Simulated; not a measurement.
# I(V) of Pd(100) / 5.0 Å / 7 layers Pt(100) / 4.5 Å / Pd(100), part 2 of 2

Does scattering inside the middle film matter for Pd(100) / 5.0 Å / 7 layers Pt(100) / 4.5 Å / Pd(100)?

unnamed code; plane-wave DFT, PBE, PAW files; density and current solved under bias between two reservoirs (Landauer), atoms on ideal sites; PAW set soft_1.

So far. Step 2 (With a voltage probe of 50 meV): The biased cycles converged, and the potential of a lead differs from one period to the next by at most 46 meV, within some hundredths of an eV as wanted.

## 3. Coherent transport alone

The probe is taken away, which leaves coherent transport: elastic scattering and the film's resonances stay, the loss of phase and energy in the film goes, and states bound in the film are filled by rule, by the side they lie on.

Contents of input.yaml:

```yaml
crystal:
  lattice:
    - [2.7505039575, 0.0, 0.0]
    - [0.0, 2.7505039575, 0.0]
    - [0.0, 0.0, 82.1373757705]
  atoms:
    - { symbol: Pd, position: [0.0, 0.0, 0.0852230782] }
    - { symbol: Pd, position: [0.5, 0.5, 0.1089017018] }
    - { symbol: Pd, position: [0.0, 0.0, 0.1325803253] }
    - { symbol: Pd, position: [0.5, 0.5, 0.1562589489] }
    - { symbol: Pd, position: [0.0, 0.0, 0.1799375724] }
    - { symbol: Pd, position: [0.5, 0.5, 0.203616196] }
    - { symbol: Pd, position: [0.0, 0.0, 0.2272948195] }
    - { symbol: Pd, position: [0.5, 0.5, 0.250973443] }
    - { symbol: Pd, position: [0.0, 0.0, 0.2746520666] }
    - { symbol: Pd, position: [0.5, 0.5, 0.2983306901] }
    - { symbol: Pd, position: [0.0, 0.0, 0.3220093137] }
    - { symbol: Pd, position: [0.5, 0.5, 0.3456879372] }
    - { symbol: Pd, position: [0.0, 0.0, 0.3693665608] }
    - { symbol: Pt, position: [0.5, 0.5, 0.4302401881] }
    - { symbol: Pt, position: [0.0, 0.0, 0.4545080192] }
    - { symbol: Pt, position: [0.5, 0.5, 0.4787758503] }
    - { symbol: Pt, position: [0.0, 0.0, 0.5030436814] }
    - { symbol: Pt, position: [0.5, 0.5, 0.5273115125] }
    - { symbol: Pt, position: [0.0, 0.0, 0.5515793436] }
    - { symbol: Pt, position: [0.5, 0.5, 0.5758471746] }
    - { symbol: Pd, position: [0.0, 0.0, 0.6306334392] }
    - { symbol: Pd, position: [0.5, 0.5, 0.6543120628] }
    - { symbol: Pd, position: [0.0, 0.0, 0.6779906863] }
    - { symbol: Pd, position: [0.5, 0.5, 0.7016693099] }
    - { symbol: Pd, position: [0.0, 0.0, 0.7253479334] }
    - { symbol: Pd, position: [0.5, 0.5, 0.749026557] }
    - { symbol: Pd, position: [0.0, 0.0, 0.7727051805] }
    - { symbol: Pd, position: [0.5, 0.5, 0.796383804] }
    - { symbol: Pd, position: [0.0, 0.0, 0.8200624276] }
    - { symbol: Pd, position: [0.5, 0.5, 0.8437410511] }
    - { symbol: Pd, position: [0.0, 0.0, 0.8674196747] }
    - { symbol: Pd, position: [0.5, 0.5, 0.8910982982] }
    - { symbol: Pd, position: [0.0, 0.0, 0.9147769218] }
kpoints:
  mp_grid: { grid: [7, 7, 1] }
hamiltonian:
  xc: pbe
  pseudopotentials: { kind: paw, paw: { folder: soft_1 } }
scf:
  occupations: { method: fermi_dirac, width: 0.1 }
  max_iter: 80
output:
  current_voltage:
    leads: [[5, 7], [25, 27]]
    bias: [0.5]
    kmesh: [14, 14]
    de: 0.036
    electrode_ends: [12, 20]
  write_potential: true
  write_density: true
  volumetric_format: npy
```

On the command line:

```
> dft run input.yaml --threads 4 --pin off --max-ram 15360MiB --backend cpu --events-out ev --progress --plain --runs-dir out
```

Numbers of over 12 decimals in the logs are rounded to 6 here.

What it wrote:

```text
[...]
Crystal: 33 atoms, lattice volume = 621.392 Å³
Basis set: ecut = 420 eV, 12375 PW (Γ)
Bands: 357, of which v1, the nominal top of the filled ones, is band 297 counted from 1 (296 counted from 0)
Symmetry: 8 space group operations
[...]
k-points: 10 of 49
[...]
SCF iter   1: F=—  HF=-269003.074949 eV  |F-HF|=—  |Δ(HF+E_count)|=         —  Δρ=1.57e-1  dr2=6.23e3  ethr=3.10e-3  ⟨swp⟩=6.0  Hψ=12976  notcnv=0  defer=74
[...]
SCF iter  18: F=-268964.927425 eV  HF=-268964.927425 eV  |F-HF|=2.59e-8  |Δ(HF+E_count)|=   1.51e-9  Δρ=1.10e-6  dr2=2.81e-8  ethr=1.68e-11  ⟨swp⟩=12.1  Hψ=12618  notcnv=0
SCF 1 converged in 18 iterations: F = -268964.927425 eV  dr2 = 2.81e-8
[...]
bias +0 V, iteration  1: dr2 5.84e-1 eV, mean Fermi level 15.0104 eV
bias +0 V, iteration  2: dr2 1.75e-2 eV, mean Fermi level 15.0065 eV
bias +0 V, iteration  3: dr2 1.21e-2 eV, mean Fermi level 15.0125 eV
bias +0 V, iteration  4: dr2 1.98e-3 eV, mean Fermi level 15.0094 eV
bias +0 V, iteration  5: dr2 1.59e-4 eV, mean Fermi level 15.0100 eV
bias +0 V, iteration  6: dr2 5.85e-5 eV, mean Fermi level 15.0101 eV
bias +0 V, iteration  7: dr2 2.51e-5 eV, mean Fermi level 15.0100 eV
bias +0 V, iteration  8: dr2 1.39e-6 eV, mean Fermi level 15.0099 eV
bias +0 V, iteration  9: dr2 7.21e-7 eV, mean Fermi level 15.0100 eV
bias +0 V, iteration 10: dr2 5.50e-8 eV, mean Fermi level 15.0100 eV
bias +0.5 V, iteration  1: dr2 3.27e3 eV, mean Fermi level 15.1203 eV
bias +0.5 V, iteration  2: dr2 1.25e3 eV, mean Fermi level 15.0525 eV
bias +0.5 V, iteration  3: dr2 3.05e1 eV, mean Fermi level 15.0562 eV
bias +0.5 V, iteration  4: dr2 2.11e1 eV, mean Fermi level 15.0506 eV
bias +0.5 V, iteration  5: dr2 5.09e-1 eV, mean Fermi level 15.0493 eV
bias +0.5 V, iteration  6: dr2 3.27e-1 eV, mean Fermi level 15.0486 eV
bias +0.5 V, iteration  7: dr2 2.04e-1 eV, mean Fermi level 15.0486 eV
bias +0.5 V, iteration  8: dr2 2.17e-2 eV, mean Fermi level 15.0488 eV
bias +0.5 V, iteration  9: dr2 2.42e-3 eV, mean Fermi level 15.0489 eV
bias +0.5 V, iteration 10: dr2 9.97e-4 eV, mean Fermi level 15.0495 eV
bias +0.5 V, iteration 11: dr2 3.45e-4 eV, mean Fermi level 15.0493 eV
bias +0.5 V, iteration 12: dr2 8.36e-6 eV, mean Fermi level 15.0493 eV
bias +0.5 V, iteration 13: dr2 9.80e-7 eV, mean Fermi level 15.0493 eV
bias +0.5 V, iteration 14: dr2 4.66e-7 eV, mean Fermi level 15.0493 eV
bias +0.5 V, iteration 15: dr2 1.14e-7 eV, mean Fermi level 15.0493 eV
bias +0.5 V, iteration 16: dr2 2.56e-8 eV, mean Fermi level 15.0493 eV
transmission: 249 of 2484 steps passed
transmission: 497 of 2484 steps passed
[...]
transmission: 2484 of 2484 steps passed
[...]
SCF converged after 18 iterations
Free energy (F): -268964.927425 eV
[...]
Internal energy: -268962.856432 eV  (E = F + TS)
E sigma→0 (E₀):  -268963.891928 eV
Entropy (-TS):   -2.070993 eV (-62.757 meV/atom)
Fermi energy:    15.006542 eV
[...]
--- Band table (eV; the first three rows and the last of 10) ---
  k-point 0: bands = [... 293 lower, 14.6641, 14.7814, 14.7815, 14.7887, 14.8702, 14.8703, 14.9208, 14.9208, ... 56 higher]
  k-point 1: bands = [... 293 lower, 14.4457, 14.6039, 14.6042, 14.6049, 14.6689, 14.6797, 14.6801, 14.7707, ... 56 higher]
  k-point 2: bands = [... 293 lower, 14.5963, 14.6008, 14.7405, 14.7407, 14.7923, 14.7926, 14.8066, 14.8713, ... 56 higher]
  k-point 9: bands = [... 293 lower, 15.3587, 15.3593, 15.6707, 15.7161, 16.4821, 17.4480, 17.4481, 17.9549, ... 56 higher]
--- Current–voltage curve ---
[...]
electrodes : end at 30.34 and 51.80 Å
  density    : 397 bands, filled at a thermal energy of 1.000e-1 eV; current at 300 K
[...]
At 0 V the conductance is 2.4340e-6 S, 3.2173e13 S/m².
  At 0.5 V, more electrons lie in bound states, which couple to no lead and are filled by their side, than have moved since 0 V: before a thin film that holds them the field can be low. See output.current_voltage.electrode_ends.
```

It took 21 min on 4 threads of Arm Neoverse V1, shared host; peak memory 5.4 GiB; 73 min of CPU time.

Numbers from this step:

| Item | Value |
| --- | --- |
| conductance at 0 V | 3.22e13 S/m² |
| conductance at 0 V per cell | 0.03141 G₀ |
| current at 0.5 V | 1.46e-6 A |
| voltage drop at 0.5 V | 0.4973 V |
| I/V at the lowest positive bias, per cell | 0.03777 G₀ |

Cell area 7.565 Å². Current through one cell, I against bias:

```csv
bias (V),"current through one cell, I (μA)"
0.000,0
0.500,1.46
```

Curves for up to five of the biases; the window between the two Fermi levels is ±V/2. The transmission per spin, zone mean by energy, zero at the mean Fermi level; read off at these points:

```csv
energy (eV),0 V,0.5 V
-0.540,-,0.0324
-0.468,-,0.0729
-0.360,-,0.0196
-0.288,0.0501,0.0815
-0.252,0.0581,0.0422
-0.216,0.0336,0.0403
-0.108,0.0433,0.0155
-0.072,0.0648,0.0229
-0.036,0.0335,0.0446
0.000,0.0514,0.0367
0.036,0.0197,0.0621
0.108,0.0172,0.0899
0.216,0.0434,0.0158
0.252,0.0958,0.0226
0.288,0.0651,0.0123
0.360,-,0.0145
0.468,-,0.0429
0.540,-,0.0524
```

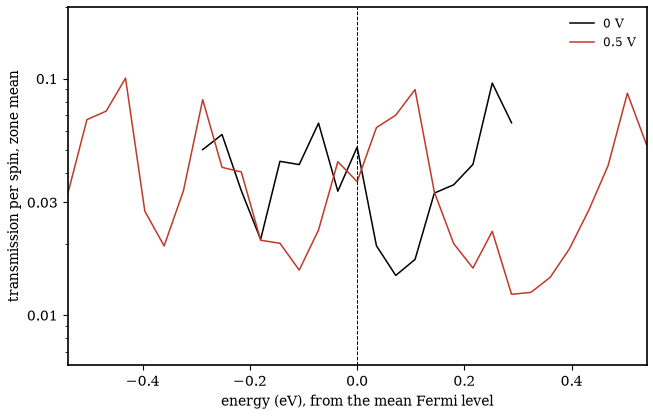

Transmission per spin, zone mean against energy.

Table of open channels of the leads at 0 V, zone mean by energy, zero at the Fermi level:

```csv
energy (eV),channels left,channels right
-0.288,2.24,2.24
-0.252,2.27,2.27
-0.216,2.51,2.51
-0.180,2.41,2.41
-0.144,2.37,2.37
-0.108,2.24,2.24
-0.072,2.09,2.09
-0.036,1.80,1.80
0.000,1.47,1.47
0.036,1.19,1.19
0.072,1.07,1.07
0.108,1.03,1.03
0.144,1.05,1.05
0.180,1.05,1.05
0.216,0.781,0.781
0.252,0.781,0.781
0.288,0.658,0.658
```

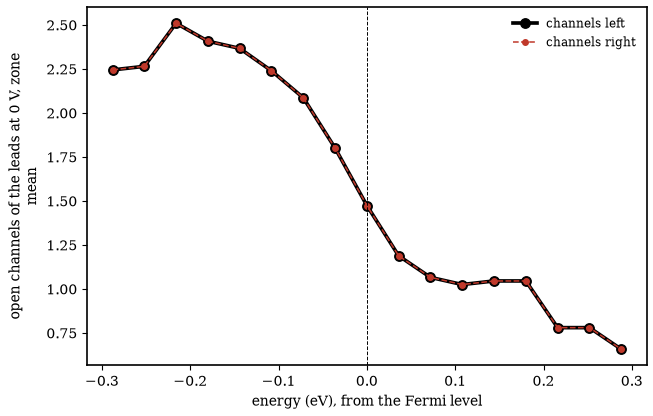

Open channels of the leads at 0 V, zone mean, plotted against energy.

The Hartree potential energy less that at 0 V, planar mean, 0.5 V by z:

```csv
z (Å),"Hartree potential energy less that at 0 V, planar mean, 0.5 V (eV)"
0,0.0403
5,0.265
10,0.289
15,0.289
20,0.287
25,0.288
30,0.285
35,-0.159
40,-0.163
45,-0.182
50,-0.181
55,-0.209
60,-0.209
65,-0.210
70,-0.210
75,-0.211
80,-0.0577
```

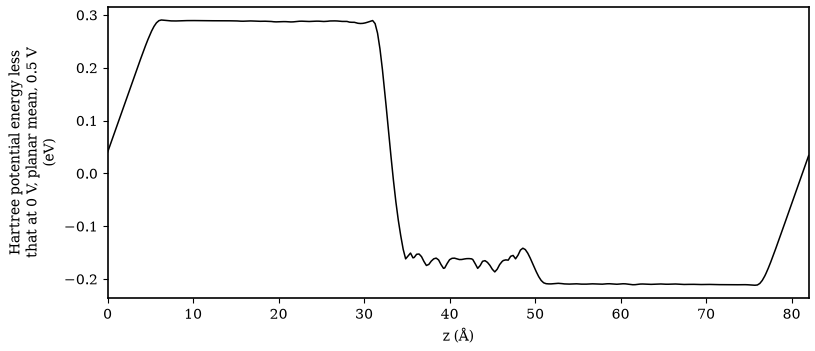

Hartree potential energy less that at 0 V, planar mean, 0.5 V, plotted against z.

The conductance at 0 V is 3.2e13 S/m², 5.6 % under the 3.4e13 S/m² of the last finished run.

## 4. Outcome

| Item | Value |
| --- | --- |
| conductance at 0 V, with the probe | 3.4e13 S/m² |
| current density at 0.5 V, with the probe | 2.06e13 A/m² |
| voltage drop at 0.5 V, with the probe | 0.496 V |

In words: With the voltage probe the junction passes 2.1e13 A/m² at 0.5 V and has a conductance of 3.4e13 S/m² at 0 V. With 0.033 G0 per surface cell the junction is in the tunnelling regime. 99.2 % of the bias falls between the cuts in the two leads at 0.5 V, the rest at the reservoirs. On every other k-point the current with the probe differs by up to 45 % (at 0.5 V), so the mesh isn't converged. On every other k-point the current without the probe differs by up to 67 % (at 0.5 V), so these currents give the order of magnitude alone. With the voltage probe the current at 0.5 V is 1.07 times that of coherent transport alone, a difference no larger than the currents' own change on the half mesh. Spin-orbit coupling is left out, which matters for Pt. Pt(100) is compressed by 0.82 % in plane to fit Pd(100), at its own atomic volume.

[Logs are printed without paths, hosts, clocks, repeated set-up lines and the standing remarks that a program may print on its own settings, such as how far it seeks lower states.]

[Hosts, paths, dates, database ids (printed as entryN), source tags and the programs' standing remarks are cut or masked in the printed files.]
